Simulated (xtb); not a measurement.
# Run report: BBrF (charge +1), geometry relaxation (part 2 of 3)

Continued. System: BBrF, charge +1. Method: GFN1-xTB (xtb 6.7.1 later snapshot). The geometry was optimised with GFN1-xTB.

Geometry of the input (Å):
```
F  -0.3630  1.2715  -0.0687
B  0.4449  0.2674  0.2754
Br -0.0819  -1.5390  -0.2067
```

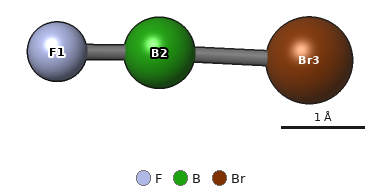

Figure 1. The geometry at step 5 of the log (ball-and-stick view, seen at a tilt; atoms are numbered from 1 in the order of the input).

Output, continued
```
........................................................................
.............................. CYCLE    9 ..............................
........................................................................

 iter      E             dE          RMSdq      gap      omega  full diag
   1     -9.9930521 -0.999305E+01  0.102E-02    5.63       0.0  T
   2     -9.9930521  0.192873E-08  0.772E-03    5.63       7.5  T
   3     -9.9930522 -0.124926E-06  0.428E-03    5.63      13.5  T
   4     -9.9930523 -0.209144E-07  0.106E-04    5.63     545.7  T
   5     -9.9930523 -0.544134E-10  0.384E-06    5.63   15027.8  T
     SCC iter.                  ...        0 min,  0.000 sec
     gradient                   ...        0 min,  0.000 sec
 * total energy  :    -9.9248495 Eh     change       -0.7448535E-05 Eh
   gradient norm :     0.0004411 Eh/α   predicted    -0.6072378E-05 ( -18.48%)
   displ. norm   :     0.0073095 α      lambda       -0.1206511E-05
   maximum displ.:     0.0052605 α      in ANC's #1, #3, #2, ...

........................................................................
.............................. CYCLE   10 ..............................
........................................................................

 iter      E             dE          RMSdq      gap      omega  full diag
   1     -9.9932282 -0.999323E+01  0.318E-03    5.63       0.0  T
   2     -9.9932282 -0.463627E-08  0.294E-03    5.63      19.7  T
   3     -9.9932283 -0.303535E-07  0.123E-03    5.63      46.8  T
   4     -9.9932283  0.972680E-10  0.251E-04    5.63     229.9  T
   5     -9.9932283 -0.307757E-09  0.121E-06    5.63   47895.3  T
   6     -9.9932283  0.355271E-13  0.429E-07    5.63  100000.0  T
     SCC iter.                  ...        0 min,  0.000 sec
     gradient                   ...        0 min,  0.000 sec
 * total energy  :    -9.9248501 Eh     change       -0.5290878E-06 Eh
   gradient norm :     0.0002334 Eh/α   predicted    -0.6026253E-06 (  13.90%)
   displ. norm   :     0.0018897 α      lambda       -0.1501710E-06
   maximum displ.:     0.0014471 α      in ANC's #1, #3, #2, ...

   *** GEOMETRY OPTIMIZATION CONVERGED AFTER 10 ITERATIONS ***

------------------------------------------------------------------------
 total energy gain   :        -0.0430500 Eh      -27.0143 kcal/mol
 total RMSD          :         0.7385542 a0        0.3908 Å
 total power (kW/mol):       -11.3027775 (step)-8638.0167 (real)
------------------------------------------------------------------------

 ANCopt (total)                0 d,  0 h,  0 min,  0.013 sec
 optimizer setup                ...        0 min,  0.000 sec (  0.418%)
 model hessian                  ...        0 min,  0.000 sec (  0.202%)
 ANC generation                 ...        0 min,  0.000 sec (  0.229%)
 coordinate transformation      ...        0 min,  0.000 sec (  0.237%)
 single point calculation       ...        0 min,  0.012 sec ( 92.493%)
 optimization log               ...        0 min,  0.000 sec (  2.477%)
 hessian update                 ...        0 min,  0.000 sec (  0.212%)
 rational function              ...        0 min,  0.000 sec (  1.903%)

================
 final structure:
================
$coord
       -0.18401962580219        2.69649686374919        0.18006098626593      f
       -0.02408388186375        0.37450218884699        0.02582721379139      b
        0.20810350766594       -3.07099905259619       -0.20588820005732      br
$eht charge=1 unpaired=0
$end

 Bond Distances (Angstroems)
 ---------------------------
F1-B2=1.2344         B2-F1=1.2344         B2-Br3=1.8315        Br3-B2=1.8315
 F  B  Rav=1.2344 sigma=0.0000  Rmin=1.2344  Rmax=1.2344     1
 Br B  Rav=1.8315 sigma=0.0000  Rmin=1.8315  Rmax=1.8315     1

 selected bond angles (degree)
 --------------------
Br3-B2-F1=179.90

 selected dihedral angles (degree)
 ---------------------------------

           -------------------------------------------------
          |                Final Singlepoint                |
           -------------------------------------------------

          ...................................................
          :                      SETUP                      :
          :.................................................:
          :  # basis functions                  18          :
          :  # atomic orbitals                  17          :
          :  # shells                            7          :
          :  # electrons                        16          :
          :  # halogen bonds                     0          :
          :  max. iterations                   250          :
          :  Hamiltonian                  GFN1-xTB          :
          :  restarted?                      false          :
          :  GBSA solvation                  false          :
          :  PC potential                    false          :
          :  electronic temp.          300.0000000     K    :
          :  accuracy                    1.0000000          :
          :  -> integral cutoff          0.2500000E+02      :
          :  -> integral neglect         0.1000000E-07      :
          :  -> SCF convergence          0.1000000E-05 Eh   :
          :  -> wf. convergence          0.2000000E-04 e    :
          :  Broyden damping             0.4000000          :
          :  net charge                          1          :
          :  unpaired electrons                  0          :
          ...................................................

 iter      E             dE          RMSdq      gap      omega  full diag
   1     -9.9932283 -0.999323E+01  0.250E-11    5.63       0.0  T
   2     -9.9932283  0.195399E-13  0.157E-11    5.63  100000.0  T
   3     -9.9932283 -0.124345E-13  0.849E-12    5.63  100000.0  T

   *** convergence criteria satisfied after 3 iterations ***

         #    Occupation            Energy/Eh            Energy/eV
      -------------------------------------------------------------
         1        2.0000           -1.2291852             -33.4478
         2        2.0000           -1.0924906             -29.7282
         3        2.0000           -0.9624277             -26.1890
         4        2.0000           -0.9294840             -25.2925
         5        2.0000           -0.9294840             -25.2925
         6        2.0000           -0.8780139             -23.8920
         7        2.0000           -0.8147391             -22.1702
         8        2.0000           -0.8147391             -22.1702 (HOMO)
         9                         -0.6078100             -16.5394 (LUMO)
        10                         -0.6078090             -16.5393
        11                         -0.5781128             -15.7312
        12                         -0.4618842             -12.5685
        13                         -0.4618842             -12.5685
       ...                                ...                  ...
        17                          0.4953059              13.4780
      -------------------------------------------------------------
                  HL-Gap            0.2069291 Eh            5.6308 eV
             Fermi-level           -0.7112745 Eh          -19.3548 eV

 SCC (total)                   0 d,  0 h,  0 min,  0.001 sec
 SCC setup                      ...        0 min,  0.000 sec (  2.928%)
 Dispersion                     ...        0 min,  0.000 sec (  0.738%)
 classical contributions        ...        0 min,  0.000 sec (  0.280%)
 integral evaluation            ...        0 min,  0.000 sec ( 38.319%)
 iterations                     ...        0 min,  0.000 sec ( 14.995%)
 molecular gradient             ...        0 min,  0.000 sec ( 36.414%)
 printout                       ...        0 min,  0.000 sec (  5.359%)

         :::::::::::::::::::::::::::::::::::::::::::::::::::::
         ::                     SUMMARY                     ::
         :::::::::::::::::::::::::::::::::::::::::::::::::::::
         :: total energy              -9.924850064720 Eh    ::
         :: gradient norm              0.000237437842 Eh/a0 ::
         :: HOMO-LUMO gap              5.630828086259 eV    ::
         ::.................................................::
         :: SCC energy                -9.993228251590 Eh    ::
         :: -> electrostatic           0.183956411937 Eh    ::
         :: repulsion energy           0.068937750930 Eh    ::
         :: dispersion energy         -0.000559564060 Eh    ::
         :: halogen bond corr.         0.000000000000 Eh    ::
         :: add. restraining           0.000000000000 Eh    ::
         :: total charge               1.000000000000 e     ::
         :::::::::::::::::::::::::::::::::::::::::::::::::::::

           -------------------------------------------------
          |                Numerical Hessian                |
           -------------------------------------------------
step length          :   0.00500
SCC accuracy         :   0.30000
Hessian scale factor :   1.00000
frozen atoms in %    :   0.00000    0
RMS gradient         :   0.00024
estimated CPU  time      0.00 min

writing file <hessian>, containing the non-mass-weighted Hessian matrix in atomic units (Eₕ/Bohr²).

 vibrational frequencies (cm⁻¹)
eigval :        0.00     0.00     0.00     0.00     0.00   265.40
eigval :      265.40   607.27  1777.94
           -------------------------------------------------
          |                Property Printout                |
           -------------------------------------------------

    * Orbital Energies and Occupations

         #    Occupation            Energy/Eh            Energy/eV
      -------------------------------------------------------------
         1        2.0000           -1.2291852             -33.4478
         2        2.0000           -1.0924906             -29.7282
         3        2.0000           -0.9624277             -26.1890
         4        2.0000           -0.9294840             -25.2925
         5        2.0000           -0.9294840             -25.2925
         6        2.0000           -0.8780139             -23.8920
         7        2.0000           -0.8147391             -22.1702
         8        2.0000           -0.8147391             -22.1702 (HOMO)
         9                         -0.6078100             -16.5394 (LUMO)
        10                         -0.6078090             -16.5393
        11                         -0.5781128             -15.7312
        12                         -0.4618842             -12.5685
        13                         -0.4618842             -12.5685
        14                         -0.3560484              -9.6886
        15                         -0.3560478              -9.6886
        16                         -0.1850801              -5.0363
        17                          0.4953059              13.4780
      -------------------------------------------------------------
                  HL-Gap            0.2069291 Eh            5.6308 eV
             Fermi-level           -0.7112745 Eh          -19.3548 eV

  Mulliken/CM5 charges         n(s)   n(p)   n(d)
     1     -0.02665  0.03876   1.773  5.254  0.000
     2      0.79318  0.61499   0.891  1.316  0.000
     3      0.23347  0.34625   1.926  4.855 -0.014

Wiberg/Mayer (AO) data.
largest (>0.10) Wiberg bond orders for each atom

 ---------------------------------------------------------------------------
     #   Z sym  total        # sym  WBO       # sym  WBO       # sym  WBO
 ---------------------------------------------------------------------------
     1   9      1.555 --     2      1.453     3      0.102
     2   5      2.989 --     3      1.537     1      1.453
Molecule has the following symmetry elements: (Cinf) (sigma)
It seems to be the Cinfv point group
     3  35      1.639 --     2      1.537     1      0.102
 ---------------------------------------------------------------------------

Topologies differ in total number of bonds
Writing topology from bond orders to xtbtopo.mol

 dipole moment from electron density (au)
     X       Y       Z
   0.0306  -0.4303  -0.0280  total (Debye):    1.099

           -------------------------------------------------
          |                Geometry Summary                 |
           -------------------------------------------------

      molecular mass/u    :      109.7129590
   center of mass at/Å    :        0.0620792      -0.9169354      -0.0615009
  moments of inertia/u·Å² :        0.1381298E-04   0.1593222E+03   0.1593222E+03
rotational constants/cm⁻¹ :        0.1220420E+07   0.1058085E+00   0.1058084E+00

 * 2 selected distances

     #   Z          #   Z                                           value/Å
     1   9          2   5                                         1.2343593 (min)
     2   5          3  35                                         1.8315254 (max)

 * 2 distinct bonds (by element types)

   Z      Z             #   av. dist./Å        max./Å        min./Å
   5 B    9 F           1     1.2343593     1.2343593     1.2343593
   5 B   35 Br          1     1.8315254     1.8315254     1.8315254

           -------------------------------------------------
          |               Frequency Printout                |
           -------------------------------------------------
 vibrational frequencies (cm⁻¹)
eigval :        0.00     0.00     0.00     0.00     0.00   265.40
eigval :      265.40   607.27  1777.94
 reduced masses (amu)
    1:     21.81    2:     21.81    3:     36.57    4:     36.57    5:     36.57    6:     11.84
    7:     11.84    8:     21.10    9:     12.06
 IR intensities (km·mol⁻¹)
    1:      2.95    2:      2.95    3:      8.89    4:      8.89    5:      8.89    6:     77.38
    7:     77.38    8:      1.56    9:    430.08
 Raman intensities (Ä⁴*amu⁻¹)
    1:      0.00    2:      0.00    3:      0.00    4:      0.00    5:      0.00    6:      0.00
    7:      0.00    8:      0.00    9:      0.00
 output can be read by thermo (or use thermo option).
 writing <g98.out> molden fake output.
 recommended (thermochemical) frequency scaling factor: 1.0
           -------------------------------------------------
          |             Thermodynamic Functions             |
           -------------------------------------------------

cin symmetry found (for desy threshold:  0.10E+00) used in thermo

          ...................................................
          :                      SETUP                      :
          :.................................................:
          :  # frequencies                           4      :
          :  # imaginary freq.                       0      :
          :  linear?                              true      :
          :  only rotor calc.                    false      :
          :  symmetry                              cin      :
          :  rotational number                       1      :
          :  scaling factor                  1.0000000      :
          :  rotor cutoff                   50.0000000 cm⁻¹ :
          :  imag. cutoff                  -20.0000000 cm⁻¹ :
          :.................................................:

    mode    ω/cm⁻¹     T·S(HO)/kcal·mol⁻¹    T·S(FR)/kcal·mol⁻¹   T·S(vib)
   ------------------------------------------------------------------------
       1    265.40    -0.48478 ( 99.87%)    -0.56188 (  0.13%)    -0.48488
       2    265.40    -0.48478 ( 99.87%)    -0.56188 (  0.13%)    -0.48488
   ------------------------------------------------------------------------

   temp. (K)  partition function   enthalpy   heat capacity  entropy
                                   cal/mol     cal/K/mol   cal/K/mol   J/K/mol
 298.15  VIB   2.03                  682.707      4.515      3.694
         ROT  0.196E+04              592.485      1.987     17.050
         INT  0.397E+04             1275.192      6.502     20.744
         TR   0.352E+26             1481.212      4.968     39.994
         TOT                        2756.4044    11.4702    60.7379   254.1273

       T/K    H(0)-H(T)+PV         H(T)/Eh          T*S/Eh         G(T)/Eh
   ------------------------------------------------------------------------
    298.15    0.439261E-02    0.110358E-01    0.288585E-01   -0.178227E-01
   ------------------------------------------------------------------------

         :::::::::::::::::::::::::::::::::::::::::::::::::::::
         ::                  THERMODYNAMIC                  ::
         :::::::::::::::::::::::::::::::::::::::::::::::::::::
         :: total free energy          -9.942672809509 Eh   ::
         ::.................................................::
         :: total energy               -9.924850064720 Eh   ::
         :: zero point energy           0.006643173063 Eh   ::
         :: G(RRHO) w/o ZPVE           -0.024465917851 Eh   ::
         :: G(RRHO) contrib.           -0.017822744789 Eh   ::
         :::::::::::::::::::::::::::::::::::::::::::::::::::::

optimized geometry written to: xtbopt.coord

           -------------------------------------------------
          | TOTAL ENERGY               -9.924850064720 Eh   |
          | TOTAL ENTHALPY             -9.913814281569 Eh   |
          | TOTAL FREE ENERGY          -9.942672809509 Eh   |
          | GRADIENT NORM               0.000237437842 Eh/α |
          | HOMO-LUMO GAP               5.630828086260 eV   |
           -------------------------------------------------

------------------------------------------------------------------------
------------------------------------------------------------------------
 total:
 *  cpu-time:     0 d,  0 h,  0 min,  0.043 sec
 * ratio c/w:     0.999 speedup
 SCF:
 *  cpu-time:     0 d,  0 h,  0 min,  0.002 sec
 * ratio c/w:     0.999 speedup
 ANC optimizer:
 *  cpu-time:     0 d,  0 h,  0 min,  0.015 sec
 * ratio c/w:     0.998 speedup
 analytical hessian:
 *  cpu-time:     0 d,  0 h,  0 min,  0.022 sec
 * ratio c/w:     1.000 speedup
```

File vibspectrum
```
$vibrational spectrum
#  mode     symmetry     wave number   IR intensity    selection rules
#                         cm**(-1)      (km*mol⁻¹)        IR
     1                       0.00         0.00000          -
     2                       0.00         0.00000          -
     3                       0.00         0.00000          -
     4                       0.00         0.00000          -
     5                       0.00         0.00000          -
     6        a            265.40        77.37922         YES
     7        a            265.40        77.37886         YES
     8        a            607.27         1.55542         YES
     9        a           1777.94       430.08344         YES
$end
```

Standard error
```
normal termination of xtb
```

Trajectory as extended XYZ (Å, eV, eV/Å), 10 frames, from step=0 to step=9
```
3
Properties=species:S:1:pos:R:3 step=0 energy=-268.89748
F    -0.3630    1.2715   -0.0687
B     0.4449    0.2674    0.2754
Br   -0.0819   -1.5390   -0.2067
3
Properties=species:S:1:pos:R:3 step=1 energy=-269.55997
F    -0.2897    1.3687   -0.0177
B     0.3015    0.2188    0.1906
Br   -0.0118   -1.5876   -0.1729
3
Properties=species:S:1:pos:R:3 step=2 energy=-269.82884
F    -0.2352    1.3523    0.0108
B     0.2149    0.2037    0.1409
Br    0.0203   -1.5561   -0.1517
3
Properties=species:S:1:pos:R:3 step=3 energy=-269.99794
F    -0.1643    1.4383    0.0592
B     0.0922    0.2068    0.0729
Br    0.0722   -1.6451   -0.1322
3
Properties=species:S:1:pos:R:3 step=4 energy=-270.03638
F    -0.1510    1.4255    0.0653
B     0.0736    0.2074    0.0626
Br    0.0774   -1.6329   -0.1280
3
Properties=species:S:1:pos:R:3 step=5 energy=-270.06332
F    -0.1094    1.4326    0.0892
B     0.0037    0.1935    0.0223
Br    0.1057   -1.6261   -0.1115
3
Properties=species:S:1:pos:R:3 step=6 energy=-270.06846
F    -0.1042    1.4263    0.0915
B    -0.0021    0.1983    0.0196
Br    0.1062   -1.6246   -0.1111
3
Properties=species:S:1:pos:R:3 step=7 energy=-270.06871
F    -0.0939    1.4285    0.0974
B    -0.0182    0.1986    0.0107
Br    0.1121   -1.6272   -0.1080
3
Properties=species:S:1:pos:R:3 step=8 energy=-270.06891
F    -0.0957    1.4273    0.0963
B    -0.0154    0.1983    0.0122
Br    0.1111   -1.6256   -0.1085
3
Properties=species:S:1:pos:R:3 step=9 energy=-270.06893
F    -0.0974    1.4269    0.0953
B    -0.0127    0.1982    0.0137
Br    0.1101   -1.6251   -0.1090
```
